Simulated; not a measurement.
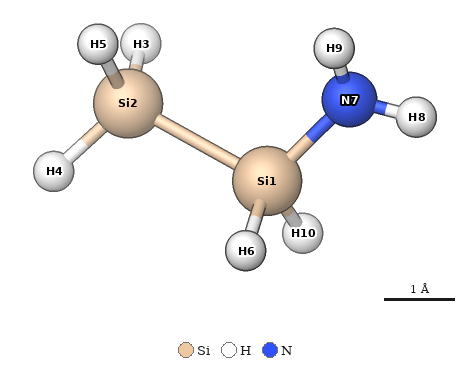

Figure 1. The structure as given in the input (ball-and-stick view, seen at a tilt; atoms are numbered from 1 in the order of the input).

## Si$_{2}$NH$_{7}$: nudged elastic band

The run: nudged elastic band of Si$_{2}$NH$_{7}$. Method and program: RHF/def2-SVP.

It belongs to a series of runs on one base structure; here: band between the two ends. Figures and captions count atoms from 1; the log counts them from 0 in places.

## Input file
```yaml
crystal:
  periodic: [false, false, false]
  atoms:
    - { symbol: Si, position_ang: [0.285749, 0.026987, -0.103911] }
    - { symbol: Si, position_ang: [1.007629, 0.062093, 2.150723] }
    - { symbol: H, position_ang: [-0.132302, -0.150708, 3.077281] }
    - { symbol: H, position_ang: [2.018422, -1.000672, 2.384778] }
    - { symbol: H, position_ang: [1.628417, 1.375324, 2.468868] }
    - { symbol: H, position_ang: [1.496918, 0.019028, -0.973362] }
    - { symbol: "N", position_ang: [-0.793571, 1.354683, -0.365066] }
    - { symbol: H, position_ang: [-1.361465, 1.395935, -1.189376] }
    - { symbol: H, position_ang: [-0.561631, 2.275041, -0.045799] }
    - { symbol: H, position_ang: [-0.449467, -1.228214, -0.395534] }
basis:
  gaussian: { orbitals: def2-SVP }
hamiltonian:
  xc: hf
neb:
  order_check: false
  images: 5
  f_tol: 0.05
  max_iterations: 60
  final_atoms:
    - { symbol: Si, position_ang: [-0.4194951, 0.50398636, -1.95096897] }
    - { symbol: Si, position_ang: [1.52705756, -0.01383566, 2.24069376] }
    - { symbol: H, position_ang: [0.12036204, -0.3822254, 2.52095224] }
    - { symbol: H, position_ang: [2.37884892, -0.45195975, 3.37075782] }
    - { symbol: H, position_ang: [1.63358695, 1.45650106, 2.09243205] }
    - { symbol: H, position_ang: [1.97917269, -0.67625378, 0.99661407] }
    - { symbol: "N", position_ang: [-0.8272634, 1.27758659, -0.48162813] }
    - { symbol: H, position_ang: [-1.4914746, 0.95150531, 0.19409837] }
    - { symbol: H, position_ang: [-0.43182003, 2.1613973, -0.22180034] }
    - { symbol: H, position_ang: [-1.33027602, -0.69720502, -1.75254888] }
  initial_path:
    images:
      - { positions_ang: [[0.285749, 0.026987, -0.103911], [1.007629, 0.062093, 2.150723], [-0.132302, -0.150708, 3.077281], [2.018422, -1.000672, 2.384778], [1.628417, 1.375324, 2.468868], [1.496918, 0.019028, -0.973362], [-0.793571, 1.354683, -0.365066], [-1.361465, 1.395935, -1.189376], [-0.561631, 2.275041, -0.045799], [-0.449467, -1.228214, -0.395534]] }
      - { positions_ang: [[0.1927836, 0.02009588, -0.07150568], [1.10482383, 0.03768343, 2.11354418], [-0.09446916, -0.24225567, 2.88859631], [2.11449521, -0.98349186, 2.43178507], [1.6180719, 1.35908254, 2.49334833], [1.55295818, 0.01571603, -0.62483216], [-0.81183122, 1.40164598, -0.44516578], [-1.52960745, 1.41101362, -1.09200871], [-0.48417014, 2.3226927, -0.25130795], [-0.52435575, -1.21268564, -0.43385161]] }
      - { positions_ang: [[0.0998182, 0.01320476, -0.03910037], [1.20201867, 0.01327385, 2.07636535], [-0.05663632, -0.33380335, 2.69991162], [2.21056841, -0.96631171, 2.47879215], [1.6077268, 1.34284108, 2.51782866], [1.60899837, 0.01240405, -0.27630231], [-0.83009144, 1.44860896, -0.52526555], [-1.69774991, 1.42609223, -0.99464142], [-0.40670929, 2.3703444, -0.45681691], [-0.5992445, -1.19715729, -0.47216922]] }
      - { positions_ang: [[0.0068528, 0.00631364, -0.00669505], [1.2992135, -0.01113572, 2.03918653], [-0.01880348, -0.42535102, 2.51122693], [2.30664162, -0.94913157, 2.52579922], [1.59738171, 1.32659962, 2.54230898], [1.66503855, 0.00909208, 0.07222753], [-0.84835166, 1.49557195, -0.60536533], [-1.86589236, 1.44117085, -0.89727413], [-0.32924843, 2.4179961, -0.66232586], [-0.67413325, -1.18162893, -0.51048682]] }
      - { positions_ang: [[-0.13526317, 0.17220455, -0.65478636], [1.37516152, -0.0120357, 2.1063556], [0.02758503, -0.41097581, 2.5144687], [2.33071072, -0.78340763, 2.80745209], [1.60945012, 1.3699001, 2.39235001], [1.76974993, -0.21935654, 0.38035638], [-0.84132224, 1.42291016, -0.5641196], [-1.74108644, 1.277949, -0.5334833], [-0.36343896, 2.33246317, -0.51548402], [-0.8928475, -1.02015429, -0.92450751]] }
      - { positions_ang: [[-0.27737913, 0.33809545, -1.30287766], [1.45110954, -0.01293568, 2.17352468], [0.07397354, -0.39660061, 2.51771047], [2.35477982, -0.61768369, 3.08910496], [1.62151854, 1.41320058, 2.24239103], [1.87446131, -0.44780516, 0.68848523], [-0.83429282, 1.35024838, -0.52287386], [-1.61628052, 1.11472715, -0.16969246], [-0.3976295, 2.24693024, -0.36864218], [-1.11156176, -0.85867966, -1.33852819]] }
      - { positions_ang: [[-0.4194951, 0.50398636, -1.95096897], [1.52705756, -0.01383566, 2.24069376], [0.12036204, -0.3822254, 2.52095224], [2.37884892, -0.45195975, 3.37075782], [1.63358695, 1.45650106, 2.09243205], [1.97917269, -0.67625378, 0.99661407], [-0.8272634, 1.27758659, -0.48162813], [-1.4914746, 0.95150531, 0.19409837], [-0.43182003, 2.1613973, -0.22180034], [-1.33027602, -0.69720502, -1.75254888]] }
```

Run as:
```bash
dft run input.yaml --threads 1 --pin off --max-ram 2048MiB --backend cpu --events-out ev --progress --plain --runs-dir out
```

## Log
```
Engine: dft, x86_64-unknown-linux-gnu
Functional definition: HF
  exchange = exact_x
  correlation = 0
893 factors; integrals over basis functions are off by at most 2.6e-4 eV
mean field evaluation 1: about -17308.8399 eV, gradient 3.0e1 eV
mean field evaluation 2: about -17308.8620 eV, gradient 3.0e1 eV
mean field evaluation 4: about -17311.2132 eV, gradient 2.8e0 eV
mean field evaluation 8: about -17311.2488 eV, gradient 5.0e-4 eV
mean field -17311.24883456 eV, -636.1766606842 hartree, gradient 2.4e-5 eV, S^2 0.000000; 0 other end points of the search recorded, 0 dependent functions left out
the calculation of the forces begins
reference -17311.24883456 eV, -636.1766606842 hartree; 21, 21 occupied and 64, 64 virtual orbitals, 893 factors
893 factors; integrals over basis functions are off by at most 7.8e-4 eV
mean field evaluation 16: about -17309.9608 eV, gradient 2.9e-1 eV
mean field -17309.96318858 eV, -636.1294140658 hartree, gradient 1.9e-5 eV, S^2 0.000000; 0 other end points of the search recorded, 0 dependent functions left out
[... from here on the field's lines of each further geometry are left out, up to the last ...]
NEB iter   1: max|band force component| = 1.646e1 eV/Å  barrier→ = 6.2970 eV  barrier← = 5.0114 eV  Δτ_max = 0.2000 Å  (224 SCF iters)
NEB iter   2: max|band force component| = 5.889e0 eV/Å  barrier→ = 4.0993 eV  barrier← = 2.8137 eV  Δτ_max = 0.1999 Å  (153 SCF iters)
NEB iter   3: max|band force component| = 2.757e0 eV/Å  barrier→ = 4.2954 eV  barrier← = 3.0097 eV  Δτ_max = 0.1951 Å  (151 SCF iters)
NEB iter   4: max|band force component| = 1.671e0 eV/Å  barrier→ = 4.0220 eV  barrier← = 2.7364 eV  Δτ_max = 0.2000 Å  (151 SCF iters)
NEB iter   5: max|band force component| = 1.390e0 eV/Å  barrier→ = 3.5715 eV  barrier← = 2.2859 eV  Δτ_max = 0.0969 Å  (149 SCF iters)
NEB iter   6: max|band force component| = 1.330e0 eV/Å  barrier→ = 3.2034 eV  barrier← = 1.9178 eV  Δτ_max = 0.1008 Å  (155 SCF iters)
NEB iter   7: max|band force component| = 1.187e0 eV/Å  barrier→ = 2.6661 eV  barrier← = 1.3805 eV  Δτ_max = 0.1007 Å  (151 SCF iters)
NEB iter   8: max|band force component| = 1.076e0 eV/Å  barrier→ = 2.3344 eV  barrier← = 1.0488 eV  Δτ_max = 0.0997 Å  (150 SCF iters)
NEB iter   9: max|band force component| = 7.791e-1 eV/Å  barrier→ = 2.1238 eV  barrier← = 0.8382 eV  Δτ_max = 0.0971 Å  (150 SCF iters)
NEB iter  10: max|band force component| = 1.225e0 eV/Å  barrier→ = 1.9883 eV  barrier← = 0.7027 eV  CI = image 3  Δτ_max = 0.1014 Å  (151 SCF iters)
NEB iter  11: max|band force component| = 1.307e0 eV/Å  barrier→ = 2.1328 eV  barrier← = 0.8472 eV  CI = image 3  Δτ_max = 0.2000 Å  (149 SCF iters)
NEB iter  12: max|band force component| = 1.655e0 eV/Å  barrier→ = 2.3310 eV  barrier← = 1.0454 eV  CI = image 3  Δτ_max = 0.1786 Å  (147 SCF iters)
NEB iter  13: max|band force component| = 1.901e0 eV/Å  barrier→ = 2.9724 eV  barrier← = 1.6867 eV  CI = image 3  Δτ_max = 0.1926 Å  (146 SCF iters)
NEB iter  14: max|band force component| = 9.014e-1 eV/Å  barrier→ = 3.1353 eV  barrier← = 1.8497 eV  CI = image 3  Δτ_max = 0.1986 Å  (149 SCF iters)
NEB iter  15: max|band force component| = 1.080e0 eV/Å  barrier→ = 3.1691 eV  barrier← = 1.8834 eV  CI = image 3  Δτ_max = 0.0980 Å  (151 SCF iters)
NEB iter  16: max|band force component| = 8.547e-1 eV/Å  barrier→ = 3.1275 eV  barrier← = 1.8418 eV  CI = image 3  Δτ_max = 0.0995 Å  (144 SCF iters)
NEB iter  17: max|band force component| = 7.040e-1 eV/Å  barrier→ = 3.0693 eV  barrier← = 1.7836 eV  CI = image 3  Δτ_max = 0.1964 Å  (151 SCF iters)
NEB iter  18: max|band force component| = 5.117e-1 eV/Å  barrier→ = 2.9964 eV  barrier← = 1.7107 eV  CI = image 3  Δτ_max = 0.1976 Å  (148 SCF iters)
NEB iter  19: max|band force component| = 5.227e-1 eV/Å  barrier→ = 2.9562 eV  barrier← = 1.6705 eV  CI = image 3  Δτ_max = 0.1000 Å  (148 SCF iters)
NEB iter  20: max|band force component| = 3.360e-1 eV/Å  barrier→ = 2.9369 eV  barrier← = 1.6513 eV  CI = image 3  Δτ_max = 0.0994 Å  (150 SCF iters)
NEB iter  21: max|band force component| = 2.642e-1 eV/Å  barrier→ = 2.9196 eV  barrier← = 1.6340 eV  CI = image 3  Δτ_max = 0.1001 Å  (148 SCF iters)
NEB iter  22: max|band force component| = 1.985e-1 eV/Å  barrier→ = 2.9043 eV  barrier← = 1.6187 eV  CI = image 3  Δτ_max = 0.0993 Å  (149 SCF iters)
NEB iter  23: max|band force component| = 1.859e-1 eV/Å  barrier→ = 2.9016 eV  barrier← = 1.6160 eV  CI = image 3  Δτ_max = 0.0996 Å  (148 SCF iters)
NEB iter  24: max|band force component| = 1.763e-1 eV/Å  barrier→ = 2.8997 eV  barrier← = 1.6140 eV  CI = image 3  Δτ_max = 0.0412 Å  (150 SCF iters)
NEB iter  25: max|band force component| = 1.603e-1 eV/Å  barrier→ = 2.8983 eV  barrier← = 1.6127 eV  CI = image 3  Δτ_max = 0.0343 Å  (139 SCF iters)
NEB iter  26: max|band force component| = 1.594e-1 eV/Å  barrier→ = 2.8975 eV  barrier← = 1.6118 eV  CI = image 3  Δτ_max = 0.0229 Å  (133 SCF iters)
NEB iter  27: max|band force component| = 1.260e-1 eV/Å  barrier→ = 2.8972 eV  barrier← = 1.6115 eV  CI = image 3  Δτ_max = 0.0130 Å  (130 SCF iters)
NEB iter  28: max|band force component| = 6.912e-2 eV/Å  barrier→ = 2.8971 eV  barrier← = 1.6114 eV  CI = image 3  Δτ_max = 0.0110 Å  (122 SCF iters)
the calculation of the forces begins
reference -17309.94617015 eV, -636.1287886501 hartree; 21, 21 occupied and 64, 64 virtual orbitals, 894 factors
893 factors; integrals over basis functions are off by at most 7.5e-4 eV
mean field -17308.35188597 eV, -636.0701997870 hartree, gradient 8.9e-6 eV, S^2 0.000000; 1 other end points of the search recorded, 0 dependent functions left out
the calculation of the forces begins
reference -17308.35188597 eV, -636.0701997870 hartree; 21, 21 occupied and 64, 64 virtual orbitals, 893 factors
NEB iter  29: max|band force component| = 3.952e-2 eV/Å  barrier→ = 2.8969 eV  barrier← = 1.6113 eV  CI = image 3  Δτ_max = 0.0000 Å  (276 SCF iters)
```

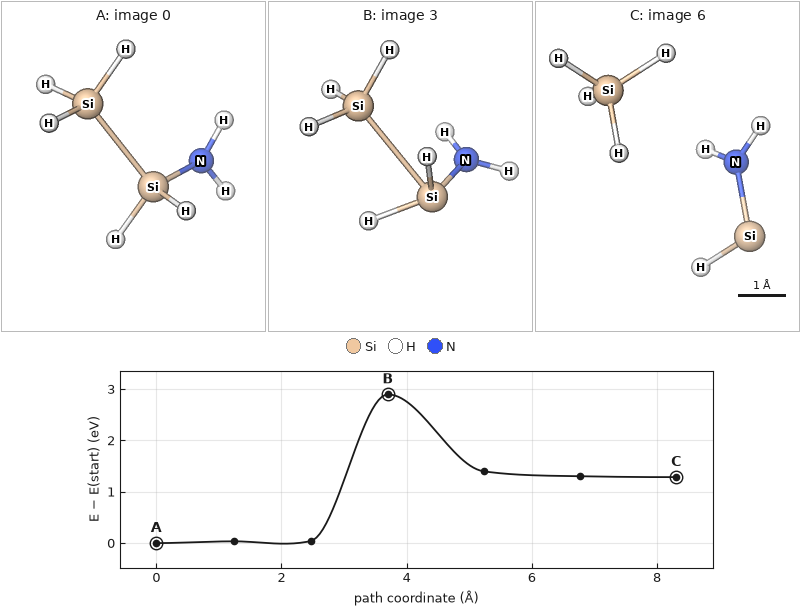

Figure 2. Images of the last band (counted from 0; ball-and-stick, seen at a tilt) above the energy along the path; the line is a cubic interpolation that uses the forces. The highest image is number 3, 2.897 eV above the start and 1.611 eV above the end (the climbing image); the end lies 1.286 eV above the start. The path is 8.31 Å long. The band converged in 29 iterations.

```
Total energy: -17308.35188597 eV, -636.0701997870 hartree
Atom 0 at     0.451142     0.137864    -0.623053 Å, force     0.003941     0.009210    -0.010731 eV/Å
Atom 1 at     0.946129    -0.014542     1.890030 Å, force    -0.005119    -0.001863     0.008787 eV/Å
Atom 2 at    -0.396063    -0.032795     2.526993 Å, force     0.011437    -0.000612    -0.005545 eV/Å
Atom 3 at     1.678861    -1.265920     2.185193 Å, force    -0.001601     0.002884    -0.002082 eV/Å
Atom 4 at     1.689380     1.145821     2.433961 Å, force    -0.001446    -0.002517    -0.003592 eV/Å
Atom 5 at     1.742734     0.359789     0.129146 Å, force    -0.012777    -0.000316     0.002289 eV/Å
Atom 6 at    -0.694912     1.419999    -0.442079 Å, force    -0.000998    -0.003924     0.021754 eV/Å
Atom 7 at    -1.347312     1.531747     0.307802 Å, force     0.003396     0.001768    -0.014243 eV/Å
Atom 8 at    -0.884323     2.040716    -1.202265 Å, force     0.003850    -0.006254    -0.001291 eV/Å
Atom 9 at    -0.046937    -1.193182    -0.197125 Å, force    -0.000683     0.001625     0.004654 eV/Å
Dipole moment:    -0.202388     0.173047     0.073890 e Å
this run last wrote the band of iteration 29 to [file]
```

## The last band as extended XYZ (Å, eV, eV/Å)
```
10
Properties=species:S:1:pos:R:3:forces:R:3 image=0 energy=-17311.24883
Si    0.2857    0.0270   -0.1039   -0.0016   0.0035   0.0056
Si    1.0076    0.0621    2.1507    0.0018  -0.0033  -0.0050
H    -0.1323   -0.1507    3.0773    0.0008  -0.0018   0.0006
H     2.0184   -1.0007    2.3848    0.0009   0.0014   0.0070
H     1.6284    1.3753    2.4689   -0.0018  -0.0003   0.0017
H     1.4969    0.0190   -0.9734   -0.0025  -0.0018  -0.0066
N    -0.7936    1.3547   -0.3651    0.0083  -0.0111   0.0085
H    -1.3615    1.3959   -1.1894   -0.0033   0.0044  -0.0053
H    -0.5616    2.2750   -0.0458   -0.0030   0.0063  -0.0052
H    -0.4495   -1.2282   -0.3955    0.0004   0.0027  -0.0014
10
Properties=species:S:1:pos:R:3:forces:R:3 image=1 energy=-17311.21346
Si    0.3642    0.0688   -0.1451    0.0009  -0.0032  -0.0009
Si    0.9628    0.0310    2.1559   -0.0008   0.0005   0.0009
H    -0.2475   -0.1190    3.0075    0.0012   0.0000   0.0006
H     1.8846   -1.0961    2.4555    0.0008  -0.0001   0.0012
H     1.6368    1.2993    2.5422    0.0001  -0.0005   0.0006
H     1.6060    0.2168   -0.9437    0.0004   0.0004  -0.0006
N    -0.7171    1.3457   -0.5861   -0.0054   0.0010  -0.0028
H    -1.6814    1.3243   -0.3174   -0.0026  -0.0018   0.0000
H    -0.3912    2.2869   -0.6874    0.0050   0.0035   0.0008
H    -0.2785   -1.2281   -0.4729    0.0002   0.0002   0.0002
10
Properties=species:S:1:pos:R:3:forces:R:3 image=2 energy=-17311.20781
Si    0.4398    0.1377   -0.1480   -0.0338   0.0434   0.1833
Si    0.8924   -0.0076    2.1418   -0.0189  -0.0098   0.1219
H    -0.3769   -0.0382    2.9084   -0.0066  -0.0202   0.1525
H     1.6644   -1.2479    2.4082   -0.0083   0.0005   0.0862
H     1.6943    1.1649    2.5716   -0.0075  -0.0055   0.0745
H     1.7530    0.4000   -0.7667    0.0211   0.0269  -0.3708
N    -0.6483    1.4540   -0.4154    0.0625  -0.0083  -0.0011
H    -1.4140    1.6017    0.2124   -0.0274   0.0357  -0.0510
H    -0.8240    1.8617   -1.3128    0.0103  -0.0607  -0.0090
H    -0.0421   -1.1967   -0.5910    0.0087  -0.0020  -0.1864
10
Properties=species:S:1:pos:R:3:forces:R:3 image=3 energy=-17308.35189
Si    0.4511    0.1379   -0.6231    0.0039   0.0092  -0.0107
Si    0.9461   -0.0145    1.8900   -0.0051  -0.0019   0.0088
H    -0.3961   -0.0328    2.5270    0.0114  -0.0006  -0.0055
H     1.6789   -1.2659    2.1852   -0.0016   0.0029  -0.0021
H     1.6894    1.1458    2.4340   -0.0014  -0.0025  -0.0036
H     1.7427    0.3598    0.1291   -0.0128  -0.0003   0.0023
N    -0.6949    1.4200   -0.4421   -0.0010  -0.0039   0.0218
H    -1.3473    1.5317    0.3078    0.0034   0.0018  -0.0142
H    -0.8843    2.0407   -1.2023    0.0039  -0.0063  -0.0013
H    -0.0469   -1.1932   -0.1971   -0.0007   0.0016   0.0047
10
Properties=species:S:1:pos:R:3:forces:R:3 image=4 energy=-17309.85120
Si   -0.0084    0.0761   -1.3968   -0.0571  -0.0249  -0.1226
Si    1.3679    0.0443    2.0825    0.0608   0.0087   0.0334
H    -0.0986    0.0893    2.2800    0.0390   0.0189  -0.0403
H     1.8814   -1.2766    2.5049    0.0249  -0.0026   0.0543
H     1.9945    1.1261    2.8729    0.0406  -0.0044   0.0718
H     1.7262    0.2577    0.6591   -0.0005  -0.0173   0.0878
N    -0.9272    1.3224   -0.6747   -0.0456   0.0212  -0.0370
H    -1.4777    1.2692    0.1612   -0.0142  -0.0491  -0.0280
H    -0.9526    2.2398   -1.0768    0.0010   0.0212   0.0157
H    -0.3667   -1.0188   -0.4037   -0.0488   0.0283  -0.0350
10
Properties=species:S:1:pos:R:3:forces:R:3 image=5 energy=-17309.94617
Si   -0.3214    0.2780   -1.7503   -0.0076   0.0098   0.0019
Si    1.5063   -0.0417    2.1962    0.0008  -0.0014   0.0009
H     0.0495   -0.2482    2.3633    0.0020  -0.0038   0.0017
H     2.2388   -0.9530    3.1048    0.0046   0.0054   0.0107
H     1.8451    1.3624    2.5237   -0.0014   0.0051  -0.0047
H     1.8951   -0.3289    0.7969    0.0028  -0.0096   0.0036
N    -0.9426    1.4122   -0.6326    0.0043  -0.0030  -0.0116
H    -1.4778    1.2041    0.1886   -0.0008  -0.0033   0.0017
H    -0.8216    2.3990   -0.7589    0.0015   0.0008   0.0064
H    -0.8328   -0.9545   -1.0229   -0.0061   0.0000  -0.0106
10
Properties=species:S:1:pos:R:3:forces:R:3 image=6 energy=-17309.96319
Si   -0.4195    0.5040   -1.9510   -0.0052  -0.0026   0.0038
Si    1.5271   -0.0138    2.2407    0.0072   0.0100  -0.0014
H     0.1204   -0.3822    2.5210   -0.0071  -0.0007   0.0003
H     2.3788   -0.4520    3.3708    0.0016  -0.0013  -0.0020
H     1.6336    1.4565    2.0924   -0.0017  -0.0082  -0.0006
H     1.9792   -0.6763    0.9966   -0.0009  -0.0005   0.0031
N    -0.8273    1.2776   -0.4816    0.0141  -0.0021  -0.0222
H    -1.4915    0.9515    0.1941   -0.0028   0.0066   0.0111
H    -0.4318    2.1614   -0.2218   -0.0114  -0.0099   0.0058
H    -1.3303   -0.6972   -1.7525    0.0063   0.0087   0.0019
```

## Key numbers

| quantity | value |
| --- | --- |
| outcome | converged |
| highest image above the start | 2.897 eV |
| highest image above the end | 1.611 eV |
| hardware | 1 thread of AMD EPYC (Zen 5), 32 GiB of memory available, shared host |
| wall time | 1.7 min |
| peak memory | 0.17 GiB |

Whether the highest image is a saddle point, and of what order, was not checked.
